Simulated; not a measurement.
# GaNiC4N4: one candidate of a structure search, part 2 of 3

Where does this trial cell of GaNiC4N4 go when cell and atoms are let free?

DFT PBE, scalar-relativistic, plane waves, PAW. The steps go on from the part before.

## (3) Coarse relaxation

The input, input.yaml:

```yaml
crystal:
  lattice:
    - [7.17289119, 0.0, 0.0]
    - [0.0, 7.17289119, 0.0]
    - [0.0, 0.0, 4.04219126]
  atoms:
    - { symbol: Ga, position: [0.5, 0.5, 0.0] }
    - { symbol: Ni, position: [0.0, 0.0, 0.0], spin: 2.0 }
    - { symbol: C, position: [0.18897871, 0.81102129, 0.0] }
    - { symbol: C, position: [0.81102129, 0.18897871, 0.0] }
    - { symbol: C, position: [0.18897871, 0.18897871, 0.0] }
    - { symbol: C, position: [0.81102129, 0.81102129, 0.0] }
    - { symbol: "N", position: [0.30431782, 0.69568218, 0.0] }
    - { symbol: "N", position: [0.69568218, 0.30431782, 0.0] }
    - { symbol: "N", position: [0.30431782, 0.30431782, 0.0] }
    - { symbol: "N", position: [0.69568218, 0.69568218, 0.0] }
basis:
  ecutwfc: 420
kpoints:
  mp_grid: { grid: [4, 4, 4] }
hamiltonian:
  xc: pbe
scf:
  occupations: { method: gaussian, width: 0.1 }
  lower_state_search: "off"
output:
  forces: true
  stress: true
  eigenvalues: true
  populations: true
magnetization:
  spin_polarized: true
relax:
  adjacent_minimum: "off"
  f_tol: 0.04
  max_steps: 70
  cell: { stress_tol: 0.4 }
```

Started as:

```console
$ dft run input.yaml --threads 1 --pin off --max-ram 2560MiB --backend cpu --events-out ev --progress --plain --runs-dir out
```

Standard output:

```text
Warning: RAYON_NUM_THREADS=1 ignored (pool sized by the plan → 1); use --threads N
Engine: dft, x86_64-unknown-linux-gnu
Pseudopotentials: kind: paw
Pseudopotential: Ga, paw, valence charge 13, recommended cutoff 420 eV (normal), Ga.paw
Pseudopotential: Ni, paw, valence charge 18, recommended cutoff 420 eV (normal), Ni.paw
Pseudopotential: C, paw, valence charge 4, recommended cutoff 420 eV (normal), C.paw
Pseudopotential: N, paw, valence charge 5, recommended cutoff 420 eV (normal), N.paw
Functional definition: PBE
  parameter kappa = 0.804
  parameter beta = 0.06672455060314922
  exchange = pbe_x(kappa = kappa, mu = beta*pi^2/3)
  correlation = pbe_c(beta = beta)
Crystal: 10 atoms, lattice volume = 207.972 Å³
Basis set: ecut = 420 eV, 4041 PW (Γ), exchange–correlation on 96×96×60 points (8 copies of the dense FFT grid, shifted against one another)
Bands: 45, of which v1, the nominal top of the filled ones, is band 34 counted from 1 (33 counted from 0)
Symmetry: 16 space group operations
Space group: P4/mmm (ITA 123), of the structure as read, at distance tolerance 5.9e-5 Å
Magnetic group: BNS 123.339 (UNI 999), of the structure as read, at distance tolerance 5.9e-5 Å
k-points: 18 of 64
Non-local potential: Ga, projectors of the file, l = 0: 2, l = 1: 2, l = 2: 3, l = 3: 1
Non-local potential: Ni, projectors of the file, l = 0: 3, l = 1: 2, l = 2: 3, l = 3: 1
Non-local potential: C, projectors of the file, l = 0: 2, l = 1: 2, l = 2: 1
Non-local potential: N, projectors of the file, l = 0: 2, l = 1: 2, l = 2: 1
PAW form: soft (Blöchl's): semilocal exchange-correlation on the pseudo side does not see the compensation charge
PAW one-centre angular grid: Ga, 590 points (default); XC on 64 Gauss nodes
PAW one-centre angular grid: Ni, 590 points (default); XC on 64 Gauss nodes
PAW one-centre angular grid: C, 110 points (default); XC on 64 Gauss nodes
PAW one-centre angular grid: N, 110 points (default); XC on 64 Gauss nodes
Initial density: superposition of atomic densities (chi_scale 0.1, normalization cell, long waves kept (reshape's long-wave potential 0.32 eV rms))
Starting moments: Σ|m| = 2 μB on 1 of 10 sites
Initial wavefunctions: pseudopotential atomic-orbital guess
Functional: x = pbe(κ = 0.804, μ = 0.2195149727645171), c = pbe(β = 0.06672455060314922)
SCF iter   1: F=—  HF=-12170.813513 eV  |F-HF|=—  |Δ(HF+E_count)|=         —  Δρ=1.27e-1 (↑4.99e-2 ↓1.27e-1)  dr2=5.97e1  dr2_m=4.77e0  M=0.993 μB ∫|m|=1.046 μB  β_m=0.30  ethr=3.10e-3  ⟨swp⟩=6.7  Hψ=7602  notcnv=0
preconditioner: auto → Resta (q_TF=auto, 2.259 Å⁻¹)  ε∞=3.1  [insulator: Δε(μ)=0.176 eV  Ē_g=13.601 eV  σ=0.100 eV  W_gap=0.79  n_scr=38 (ndim 8)  ℏωp=19.8 eV  f_vac=0.244  D(μ)=0.21/eV (n_scr^D=0)  ε∞_Penn≈3.1]
spin=Collinear: Resta preconditioning applied to the charge; magnetization (m = ρ↑ − ρ↓) channel mixes plain (no charge-response kernel on spin).
SCF iter   2: F=—  HF=-12161.205239 eV  |F-HF|=—  |Δ(HF+E_count)|=    9.61e0  Δρ=1.03e-1 (↑1.03e-1 ↓3.98e-2)  dr2=1.71e1  dr2_m=4.36e0  M=0.312 μB ∫|m|=0.854 μB  β_m=0.30  ethr=3.10e-3  ⟨swp⟩=4.0  Hψ=4146  notcnv=0  defer=101
Mixer restart at iter 2: flushing history
preconditioner: auto → none  [metal: Δε(μ)=0.070 eV  Ē_g=12.906 eV  σ=0.100 eV  W_gap=0.37  n_scr=38 (ndim 8)  ℏωp=19.8 eV  f_vac=0.252  D(μ)=3.10/eV (n_scr^D=10)]
spin-set hold released at iteration 2 (the charge has settled, or the pull on large starting moments outlasts its swing): the magnetisation degrees of freedom join the quasi-Newton model from the next iteration; the mixer history was flushed
SCF iter   3: F=—  HF=-12163.160666 eV  |F-HF|=—  |Δ(HF+E_count)|=    1.96e0  Δρ=9.64e-2 (↑3.37e-2 ↓9.64e-2)  dr2=3.55e1  dr2_m=2.36e0  M=0.975 μB ∫|m|=1.059 μB  β_m=0.25  ethr=3.10e-3  ⟨swp⟩=3.9  Hψ=4459  notcnv=0  defer=109
SCF iter   4: F=—  HF=-12158.561519 eV  |F-HF|=—  |Δ(HF+E_count)|=    4.60e0  Δρ=6.19e-2 (↑6.19e-2 ↓2.47e-2)  dr2=4.87e0  dr2_m=2.44e0  M=0.248 μB ∫|m|=0.652 μB  β_m=0.24  ethr=3.10e-3  ⟨swp⟩=3.9  Hψ=3851  notcnv=0  defer=134
SCF iter   5: F=—  HF=-12158.098692 eV  |F-HF|=—  |Δ(HF+E_count)|=   4.63e-1  Δρ=3.47e-2 (↑3.47e-2 ↓1.58e-2)  dr2=1.16e0  dr2_m=8.92e-1  M=0.348 μB ∫|m|=0.545 μB  β_m=0.27  ethr=3.10e-3  ⟨swp⟩=3.7  Hψ=3269  notcnv=0  defer=125
SCF iter   6: F=—  HF=-12158.031050 eV  |F-HF|=—  |Δ(HF+E_count)|=   6.76e-2  Δρ=1.54e-2 (↑1.54e-2 ↓5.67e-3)  dr2=3.51e-1  dr2_m=1.98e-1  M=0.277 μB ∫|m|=0.392 μB  β_m=0.31  ethr=1.72e-3  ⟨swp⟩=2.8  Hψ=2984  notcnv=0  defer=130
SCF iter   7: F=—  HF=-12158.026230 eV  |F-HF|=—  |Δ(HF+E_count)|=   4.82e-3  Δρ=4.84e-3 (↑2.93e-3 ↓4.84e-3)  dr2=2.19e-2  dr2_m=2.22e-2  M=0.343 μB ∫|m|=0.397 μB  β_m=0.43  ethr=5.24e-4  ⟨swp⟩=2.2  Hψ=1964  notcnv=0  defer=123
SCF iter   8: F=—  HF=-12158.021406 eV  |F-HF|=—  |Δ(HF+E_count)|=   4.82e-3  Δρ=2.58e-3 (↑2.58e-3 ↓9.99e-4)  dr2=1.43e-2  dr2_m=3.58e-3  M=0.360 μB ∫|m|=0.393 μB  β_m=0.48  ethr=3.27e-5  ⟨swp⟩=2.2  Hψ=3070  notcnv=0  defer=117
SCF iter   9: F=—  HF=-12158.021871 eV  |F-HF|=—  |Δ(HF+E_count)|=   4.65e-4  Δρ=9.52e-4 (↑7.11e-4 ↓9.52e-4)  dr2=2.66e-3  dr2_m=3.63e-4  M=0.405 μB ∫|m|=0.427 μB  β_m=0.66  ethr=2.14e-5  ⟨swp⟩=2.0  Hψ=1838  notcnv=0  defer=117
SCF iter  10: F=—  HF=-12158.023480 eV  |F-HF|=—  |Δ(HF+E_count)|=   1.61e-3  Δρ=3.58e-4 (↑3.58e-4 ↓3.00e-4)  dr2=9.68e-5  dr2_m=1.71e-4  M=0.448 μB ∫|m|=0.471 μB  β_m=0.82  ethr=3.98e-6  ⟨swp⟩=2.1  Hψ=2125  notcnv=0  defer=117
SCF iter  11: F=—  HF=-12158.024714 eV  |F-HF|=—  |Δ(HF+E_count)|=   1.23e-3  Δρ=2.95e-4 (↑2.95e-4 ↓2.55e-4)  dr2=1.73e-4  dr2_m=1.07e-4  M=0.488 μB ∫|m|=0.514 μB  β_m=0.82  ethr=1.44e-7  ⟨swp⟩=2.9  Hψ=2766  notcnv=0  defer=111
SCF iter  12: F=—  HF=-12158.025295 eV  |F-HF|=—  |Δ(HF+E_count)|=   5.81e-4  Δρ=1.96e-4 (↑1.96e-4 ↓1.84e-4)  dr2=1.62e-4  dr2_m=4.10e-5  M=0.511 μB ∫|m|=0.541 μB  β_m=0.82  ethr=1.44e-7  ⟨swp⟩=2.7  Hψ=2658  notcnv=0  defer=112
SCF iter  13: F=—  HF=-12158.025562 eV  |F-HF|=—  |Δ(HF+E_count)|=   2.67e-4  Δρ=1.42e-4 (↑1.42e-4 ↓9.54e-5)  dr2=6.60e-5  dr2_m=9.26e-6  M=0.530 μB ∫|m|=0.565 μB  β_m=0.66  ethr=1.44e-7  ⟨swp⟩=2.5  Hψ=2573  notcnv=0  defer=112
SCF iter  14: F=—  HF=-12158.025653 eV  |F-HF|=—  |Δ(HF+E_count)|=   9.07e-5  Δρ=7.31e-5 (↑7.31e-5 ↓5.35e-5)  dr2=5.74e-5  dr2_m=6.36e-7  M=0.541 μB ∫|m|=0.579 μB  β_m=0.51  ethr=9.85e-8  ⟨swp⟩=2.3  Hψ=2683  notcnv=0  defer=112
SCF iter  15: F=—  HF=-12158.025644 eV  |F-HF|=—  |Δ(HF+E_count)|=   9.56e-6  Δρ=4.09e-5 (↑4.09e-5 ↓2.97e-5)  dr2=5.84e-6  dr2_m=5.01e-7  M=0.543 μB ∫|m|=0.581 μB  β_m=0.54  ethr=8.56e-8  ⟨swp⟩=1.9  Hψ=1749  notcnv=0  defer=112
SCF iter  16: F=—  HF=-12158.025644 eV  |F-HF|=—  |Δ(HF+E_count)|=   5.15e-7  Δρ=1.41e-5 (↑1.41e-5 ↓6.31e-6)  dr2=4.34e-7  dr2_m=1.27e-7  M=0.542 μB ∫|m|=0.580 μB  β_m=0.65  ethr=8.71e-9  ⟨swp⟩=2.0  Hψ=2023  notcnv=0  defer=112
iter 17 did not close the SCF: its close was put off for a magnetic moment that had not settled (scf_convergence_deferred on its scf_iter line)
SCF iter  17: F=-12158.025644 eV  HF=-12158.025644 eV  |F-HF|=5.96e-8  |Δ(HF+E_count)|=   1.72e-7  Δρ=5.00e-6 (↑4.85e-6 ↓5.00e-6)  dr2=8.63e-8  dr2_m=2.92e-8  M=0.541 μB ∫|m|=0.579 μB  β_m=0.64  ethr=1.49e-10  ⟨swp⟩=10.4  Hψ=8581  notcnv=0
iter 18 did not close the SCF: its close was put off for a magnetic moment that had not settled (scf_convergence_deferred on its scf_iter line)
SCF iter  18: F=-12158.025644 eV  HF=-12158.025644 eV  |F-HF|=8.02e-10  |Δ(HF+E_count)|=   1.06e-8  Δρ=2.03e-6 (↑2.03e-6 ↓1.79e-6)  dr2=2.12e-9  dr2_m=6.23e-9  M=0.541 μB ∫|m|=0.579 μB  β_m=0.70  ethr=1.29e-10  ⟨swp⟩=2.1  Hψ=5277  notcnv=0
iter 19 did not close the SCF: its close was put off for a magnetic moment that had not settled (scf_convergence_deferred on its scf_iter line)
SCF iter  19: F=-12158.025644 eV  HF=-12158.025644 eV  |F-HF|=5.31e-9  |Δ(HF+E_count)|=   6.09e-9  Δρ=1.15e-6 (↑1.09e-6 ↓1.15e-6)  dr2=5.37e-9  dr2_m=9.52e-10  M=0.541 μB ∫|m|=0.579 μB  β_m=0.63  ethr=3.17e-12  ⟨swp⟩=1.3  Hψ=4553  notcnv=0
iter 20 did not close the SCF: its close was put off for a magnetic moment that had not settled (scf_convergence_deferred on its scf_iter line)
SCF iter  20: F=-12158.025644 eV  HF=-12158.025644 eV  |F-HF|=2.26e-10  |Δ(HF+E_count)|=  4.13e-10  Δρ=4.76e-7 (↑4.76e-7 ↓2.54e-7)  dr2=3.59e-10  dr2_m=1.71e-10  M=0.541 μB ∫|m|=0.579 μB  β_m=0.67  ethr=3.17e-12  ⟨swp⟩=1.3  Hψ=4284  notcnv=0
SCF iter  21: F=-12158.025644 eV  HF=-12158.025644 eV  |F-HF|=0.00e0  |Δ(HF+E_count)|=  1.07e-10  Δρ=1.86e-7 (↑1.01e-7 ↓1.86e-7)  dr2=3.75e-11  dr2_m=3.39e-11  M=0.541 μB ∫|m|=0.579 μB  ethr=1.00e-12  ⟨swp⟩=1.0  Hψ=3735  notcnv=0
SCF 1 converged in 21 iterations: F = -12158.025644 eV  dr2 = 3.75e-11
relax step   1: F+E_penalty+E_count = -12158.02564423 eV  Δ(F+E_penalty+E_count) = +0.000e0 eV  max|allowed force component| = 7.918e-1 eV/Å  Δτ_max = 0.0000 Å  P = -3.216 GPa  Ω = 207.972 Å³  (21 SCF iters, dr2 threshold 1.00e-7 eV, accepted)
[... 30 lines left out ...]
relax step   2: F+E_penalty+E_count = -12158.27967238 eV  Δ(F+E_penalty+E_count) = -2.540e-1 eV  max|allowed force component| = 5.496e-1 eV/Å  Δτ_max = 0.0177 Å  P = -2.655 GPa  Ω = 194.410 Å³  energy of the carried Pulay correction = +2.613e-2 eV  (18 SCF iters, dr2 threshold 1.00e-6 eV, accepted)
[... 21 lines left out ...]
relax step   3: F+E_penalty+E_count = -12158.46887112 eV  Δ(F+E_penalty+E_count) = -1.892e-1 eV  max|allowed force component| = 1.392e-1 eV/Å  Δτ_max = 0.0356 Å  P = +0.975 GPa  Ω = 176.690 Å³  energy of the carried Pulay correction = +6.307e-2 eV  (12 SCF iters, dr2 threshold 1.00e-6 eV, accepted)
[... 19 lines left out ...]
relax step   4: F+E_penalty+E_count = -12158.52197992 eV  Δ(F+E_penalty+E_count) = -5.311e-2 eV  max|allowed force component| = 6.039e-2 eV/Å  Δτ_max = 0.0107 Å  P = +0.079 GPa  Ω = 170.738 Å³  energy of the carried Pulay correction = +7.625e-2 eV  (10 SCF iters, dr2 threshold 1.00e-6 eV, accepted)
[... 26 lines left out ...]
relax step   5: F+E_penalty+E_count = -12158.53578429 eV  Δ(F+E_penalty+E_count) = -1.380e-2 eV  max|allowed force component| = 2.648e-2 eV/Å  Δτ_max = 0.0048 Å  P = +0.019 GPa  Ω = 165.740 Å³  energy of the carried Pulay correction = +8.765e-2 eV  (14 SCF iters, dr2 threshold 2.28e-7 eV, accepted)
[... 14 lines left out ...]
relax step   6: F+E_penalty+E_count = -12158.50513936 eV  Δ(F+E_penalty+E_count) = +3.064e-2 eV  max|allowed force component| = 2.436e-2 eV/Å  Δτ_max = 0.0000 Å  P = -0.279 GPa  Ω = 165.740 Å³  stress off target by 3.65e-1 GPa  SCF on the basis re-selected at this cell (its energy is not comparable with the rows above)  (7 SCF iters)
basis re-selected at this cell: Δ(F+E_penalty+E_count) = +3.064e-2 eV, ΔP = -0.298 GPa vs the last step (what re-selecting the basis moved, of the pressure what is left beyond the Pulay correction that the steps carried, after the strain that the cell walked since its last selection, with what the two solves' SCF thresholds leave and, on support functions, any second-order correction that the steps lacked; it is no measure of the basis error at this ecutwfc). The dense FFT grid was sized anew with the basis: this SCF ran on 48×48×24 points, the steps before it on 48×48×30, so part of this shift can come from that change (see relax.cell in the input reference). This SCF's stress stands 3.65e-1 GPa from its target on what of the cell is left free (relax.cell.stress_tol is 4.00e-1 GPa) and its largest allowed force component is 2.44e-2 eV/Å (relax.f_tol is 4.00e-2 eV/Å): within both
SCF converged after 7 iterations
Magnetization: 0.0001 μB (33.5001 up, 33.4999 down)
Absolute magnetization: 0.0001 μB (∫|ρ↑−ρ↓|, with the PAW one-centre terms)
Spin contamination: 0.0000 ħ² per cell (⟨S²⟩ above its minimum at these occupations)
Per-site moments (μB) at R_I (Å): [(1.041414830588489e-5, 0.8045328625813836), (5.624718420679486e-6, 0.7530297319866407), (2.3169011836032594e-6, 0.4830598149739337), (2.3169011836111147e-6, 0.4830598149739337), (2.316901183606322e-6, 0.48305981497393385), (2.3169011836118034e-6, 0.48305981497393347), (6.076495962873318e-7, 0.4830598149739337), (6.076495962893683e-7, 0.4830598149739337), (6.076495963030973e-7, 0.48305981497393385), (6.076495962926661e-7, 0.48305981497393347)]
Free energy (F): -12158.505139 eV
Harris-Foulkes:  -12158.505139 eV  (|F-HF|=5.46e-10)
Internal energy: -12158.493265 eV  (E = F + TS)
E sigma→0 (E₀):  -12158.499202 eV
Entropy (-TS):   -0.011874 eV (-1.187 meV/atom)
Fermi energy:    3.597373 eV
--- Per-component energies (eV) ---
  E_band       = -911.479300
  E_kinetic    = 1254.916108
  E_local      = -11000.452965  (includes V_loc(G=0)·N_el)
  E_nonlocal   = 1358.665906
  E_hartree    = 4603.838853
  E_xc         = -571.105231
  E_vxc        = -690.017040  (∫ρ·V_xc dr)
  E_paw        = -4527.009050  (= ΣΔE_a)
  E_vpaw       = -1042.265045  (= ΣTr[D̂ρ^β])
  E_aug_tail   = 0.000879  (compensation charges beyond the density's cutoff)
  E_ewald      = -3277.347764
  E_smearing   = -0.011874  (= −TS)
  E_closure    = -0.000000  (closes the sum)
  Σ components = -12158.505139   (vs F -12158.505139, Δ=0.00e0)
--- Forces (eV/Å), atoms counted from 1 ---
  atom   1  Ga     0.00000000     0.00000000     0.00000000
  atom   2  Ni     0.00000000     0.00000000     0.00000000
  atom   3  C      0.02436285    -0.02436285     0.00000000
  atom   4  C     -0.02436285     0.02436285     0.00000000
  atom   5  C      0.02436285     0.02436285     0.00000000
  atom   6  C     -0.02436285    -0.02436285     0.00000000
  atom   7  N     -0.01114138     0.01114138     0.00000000
  atom   8  N      0.01114138    -0.01114138     0.00000000
  atom   9  N     -0.01114138    -0.01114138     0.00000000
  atom  10  N      0.01114138     0.01114138     0.00000000
  max |Σ_I F_I| component: 8.67e-18 eV/Å
--- Stress (GPa, compression-positive) ---
       -0.364937       0.000000       0.000000
        0.000000      -0.364937       0.000000
        0.000000       0.000000      -0.105944
  P = ⅓ Tr σ = -0.2786 GPa (-2.786 kbar)
--- Band table (eV; the first three rows and the last of 36) ---
  k-point 0 ↑: bands = ["-101.3093", "-62.1460", "-62.1460", "-60.7428", "-15.8486", "-15.5444", "-15.5444", "-15.4830", "-12.6972", "-12.6248", "-12.4923", "-12.4923", "-12.3787", "-8.1168", "-5.8051", "-5.8051", "-5.6203", "-4.4066", "-3.0722", "-2.6151", "-2.6151", "-2.1577", "-1.3687", "-1.2192", "-1.2192", "-1.1951", "-1.1951", "-0.7314", "-0.5948", "-0.1814", "0.7789", "0.9262", "0.9262", "4.6014", "4.9499", "5.4486", "5.4827", "6.9663", "6.9663", "7.7744", "7.8616", "7.8616", "8.2085", "9.3606", "10.3506"]
[... 3 lines left out ...]
--- Relaxed structure (5 steps of the walk, 5 accepted, 1 SCFs on fresh bases) ---
  F+E_penalty+E_count = -12158.50513936 eV   max|allowed force component| = 2.436e-2 eV/Å   (the final SCF, on the basis selected at the relaxed cell)
  cell:  # Å, volume = 165.7401 Å³
    - [6.996062756985944, 2.6814155320038056e-33, 0.0]
    - [1.5155826920021508e-33, 6.996062756985944, 0.0]
    - [0.0, 0.0, 3.386259063583632]
  atoms:
    - { symbol: Ga, position: [0.49999999999999994, 0.49999999999999994, 0.0] }
    - { symbol: Ni, position: [5.441498717266615e-20, -2.418443874340732e-20, 0.0] }
    - { symbol: C, position: [0.18450981633482774, 0.8154901836651723, 0.0] }
    - { symbol: C, position: [0.8154901836651723, 0.18450981633482774, 0.0] }
    - { symbol: C, position: [0.18450981633482774, 0.18450981633482774, 0.0] }
    - { symbol: C, position: [0.8154901836651723, 0.8154901836651723, 0.0] }
    - { symbol: N, position: [0.30287071757631767, 0.6971292824236824, 0.0] }
    - { symbol: N, position: [0.6971292824236824, 0.30287071757631767, 0.0] }
    - { symbol: N, position: [0.30287071757631767, 0.30287071757631767, 0.0] }
    - { symbol: N, position: [0.6971292824236824, 0.6971292824236824, 0.0] }
--- Löwdin populations: 10 sites ---
  site symbol       q [e]    m [muB]
     0     Ga     12.3608     0.0001
     1     Ni     17.2919     0.0000
     2      C      4.0281     0.0000
     3      C      4.0281     0.0000
     4      C      4.0281     0.0000
     5      C      4.0281     0.0000
     6      N      5.1866     0.0000
     7      N      5.1866     0.0000
     8      N      5.1866     0.0000
     9      N      5.1866     0.0000
  spilling = 0.007293 (of n_electrons = 67.000000)
```

Wall time 3.2 min (1 thread of Intel Xeon Platinum 8488C (Sapphire Rapids), shared host); peak memory 0.69 GiB.

Step by step:

| step | energy from step 1 (eV/cell) | largest force component (eV/Å) | pressure (GPa) | volume (Å³) |
| --- | --- | --- | --- | --- |
| 1 | 0.0000 | 0.7918 | -3.22 | 207.97 |
| 2 | -0.2540 | 0.5496 | -2.65 | 194.41 |
| 3 | -0.4432 | 0.1392 | 0.98 | 176.69 |
| 4 | -0.4963 | 0.0604 | 0.08 | 170.74 |
| 5 | -0.5101 | 0.0265 | 0.02 | 165.74 |
| 6 | -0.4795 | 0.0244 | -0.28 | 165.74 |

Step 1 is the start. Step 6 repeats the geometry before it on a plane-wave basis chosen anew for that cell, so its energy need not be comparable with the rows above.

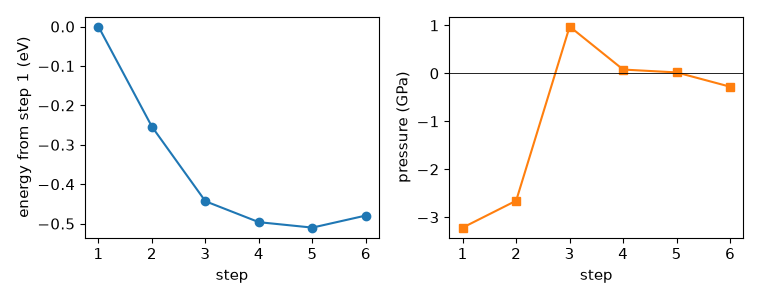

Energy and pressure along the relaxation.

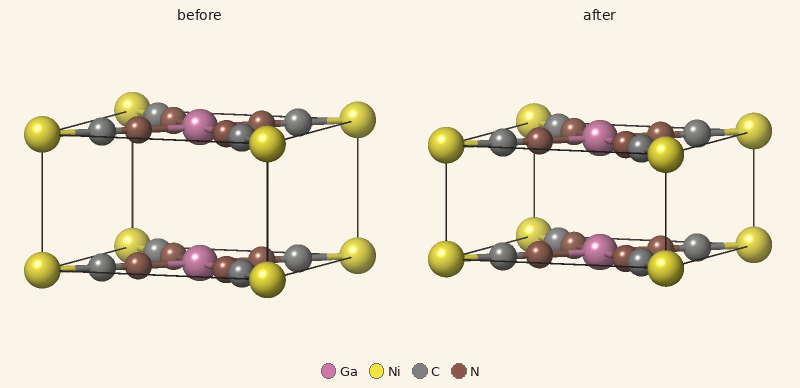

The structure before (left) and after (right) the relaxation, drawn at the same scale.

|  | before | after | change |
| --- | --- | --- | --- |
| a (Å) | 7.173 | 6.996 | -2.5 % |
| b (Å) | 7.173 | 6.996 | -2.5 % |
| c (Å) | 4.042 | 3.386 | -16.2 % |
| volume (Å³/atom) | 20.80 | 16.57 | -20.3 % |
| shortest distance (Å) | 1.170 | 1.171 | +0.1 % |
| space group (0.01 Å) | P4/mmm | P4/mmm | same |

The run keeps the 16 symmetry operations of the start, so it could not have lowered the symmetry.

Per atom:

| atom | Löwdin electrons |
| --- | --- |
| Ga1 | 12.36 |
| Ni2 | 17.29 |
| C3 | 4.03 |
| C4 | 4.03 |
| C5 | 4.03 |
| C6 | 4.03 |
| N7 | 5.19 |
| N8 | 5.19 |
| N9 | 5.19 |
| N10 | 5.19 |

The Löwdin counts miss 0.49 of the 67 electrons, which the atomic orbitals do not span, so they are no charges.

## (4) Another rough relaxation

The end of the coarse run is made exact in the group found at a tolerance of 0.06 Å and reduced to its primitive cell. The moments had died out, so spin is switched off.

The input, input.yaml:

```yaml
crystal:
  lattice:
    - [6.996062757, 0.0, 0.0]
    - [0.0, 6.996062757, 0.0]
    - [0.0, 0.0, 3.3862590636]
  atoms:
    - { symbol: Ga, position: [0.5, 0.5, 0.0] }
    - { symbol: Ni, position: [0.0, 0.0, 0.0] }
    - { symbol: C, position: [0.1845098163, 0.8154901837, 0.0] }
    - { symbol: C, position: [0.8154901837, 0.1845098163, 0.0] }
    - { symbol: C, position: [0.1845098163, 0.1845098163, 0.0] }
    - { symbol: C, position: [0.8154901837, 0.8154901837, 0.0] }
    - { symbol: "N", position: [0.3028707176, 0.6971292824, 0.0] }
    - { symbol: "N", position: [0.6971292824, 0.3028707176, 0.0] }
    - { symbol: "N", position: [0.3028707176, 0.3028707176, 0.0] }
    - { symbol: "N", position: [0.6971292824, 0.6971292824, 0.0] }
basis:
  ecutwfc: 420
kpoints:
  mp_grid: { grid: [4, 4, 6] }
hamiltonian:
  xc: pbe
scf:
  occupations: { method: gaussian, width: 0.1 }
  lower_state_search: "off"
output:
  forces: true
  stress: true
  eigenvalues: true
relax:
  adjacent_minimum: "off"
  f_tol: 0.04
  max_steps: 70
  cell: { stress_tol: 0.4 }
```

Started as:

```console
$ dft run input.yaml --threads 1 --pin off --max-ram 2560MiB --backend cpu --events-out ev --progress --plain --runs-dir out
```

Standard output, shortened:

```text
[...]
relax step   3: F+E_penalty+E_count = -12158.57092515 eV  Δ(F+E_penalty+E_count) = +6.346e-3 eV  max|allowed force component| = 3.492e-2 eV/Å  Δτ_max = 0.0000 Å  P = -0.032 GPa  Ω = 162.812 Å³  stress off target by 6.46e-2 GPa  SCF on the basis re-selected at this cell (its energy is not [...]
SCF converged after 6 iterations
Free energy (F): -12158.570925 eV
[...]
E sigma→0 (E₀):  -12158.566944 eV
[...]
    - { symbol: C, position: [0.8153331378839708, 0.18466686211602926, 0.0] }
    - { symbol: C, position: [0.18466686211602926, 0.18466686211602926, 0.0] }
    - { symbol: C, position: [0.8153331378839708, 0.8153331378839708, 0.0] }
    - { symbol: N, position: [0.3029425037570125, 0.6970574962429875, 0.0] }
    - { symbol: N, position: [0.6970574962429875, 0.3029425037570125, 0.0] }
    - { symbol: N, position: [0.3029425037570125, 0.3029425037570125, 0.0] }
    - { symbol: N, position: [0.6970574962429875, 0.6970574962429875, 0.0] }
```

Wall time 27 s (1 thread of Intel Xeon Platinum 8488C (Sapphire Rapids), shared host); peak memory 0.57 GiB.

[end of part 2 of 3]
